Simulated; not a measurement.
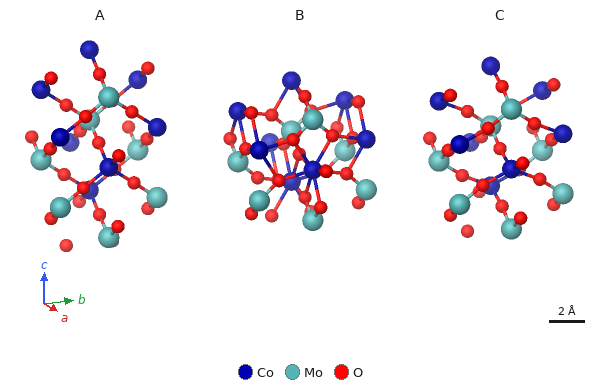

3 geometries from one relaxation of crystalline CoMoO₄ (built on the zircon type) (coarse preliminary run), in shuffled order. The picture is a ball-and-stick view of the atoms within 5.0 Å of the atom that moves most (axes of the conventional cell (2 times the calculation's cell)), seen slightly off an axis. Lengths and directions refer to the drawn axes.

Case: zircon type (I4_1/amd, No. 141).

All numbers below come from an electronic-structure code, DFT PBE, scalar-relativistic, plane waves, PAW. Settings: plane-wave cutoff 420 eV; k-point mesh 4 × 4 × 4; occupations gaussian; smearing width 0.1 eV; collinear spin; cell and atoms relaxed; force threshold 0.04 eV/Å; at most 70 steps.

Question: Put them in the order of the run, from the start to the converged end.

Answer: B, C, A. They are steps 0, 12, 25, at +5.769 eV per cell of the calculation, +0.391 eV per cell of the calculation relative to the last. Over 19 accepted moves (25 points after the start) the energy falls by 5.769 eV per cell of the calculation. Largest force component: 6.6 eV/Å at the start, 0.027 eV/Å at the end. Pressure: 41.33 GPa at the start and −0.14 GPa at the end. The line search rejected the trial step at point 13 of the run. At 5 points the geometry stayed and the basis and grid were re-selected for the new cell (energy shift of 0.132 eV per cell of the calculation at most each time). The largest moves relative to the cell, 0.59 Å, are those of O atoms. Co and Mo stay in place. Cell: a = b 6.747 → 6.106 Å (−9.5 %), c 6.110 → 8.506 Å (+39.2 %). Volume +14.0 %. Among the contacts that change: Co–O 2.323 → 3.537 Å, Co–O 2.174 → 1.934 Å, Mo–O 1.656 → 1.786 Å. Bonds break, among them: Co–O (2.32 → 3.54 Å). Among the angles between lasting bonds that change: O–Co–O 156.9° → 111.0°, Co–O–Mo 150.2° → 179.3°, O–Co–O 92.3° → 108.7°. The space group stays I4_1/amd (No. 141). The run may lie on a higher electronic state than the lowest, so the end point isn't shown to be the ground-state structure.

Timing: the PBE cell relaxation behind this (12 atoms in its input) took 12 min (wall time) on one thread of Arm Neoverse V1, with a peak memory of 0.98 GiB. Launch command: `dft run input.yaml --threads 1 --pin off --max-ram 2560MiB --backend cpu --events-out ev --progress --plain --runs-dir out`. The host was shared, so the time is rough. The program was a development build.
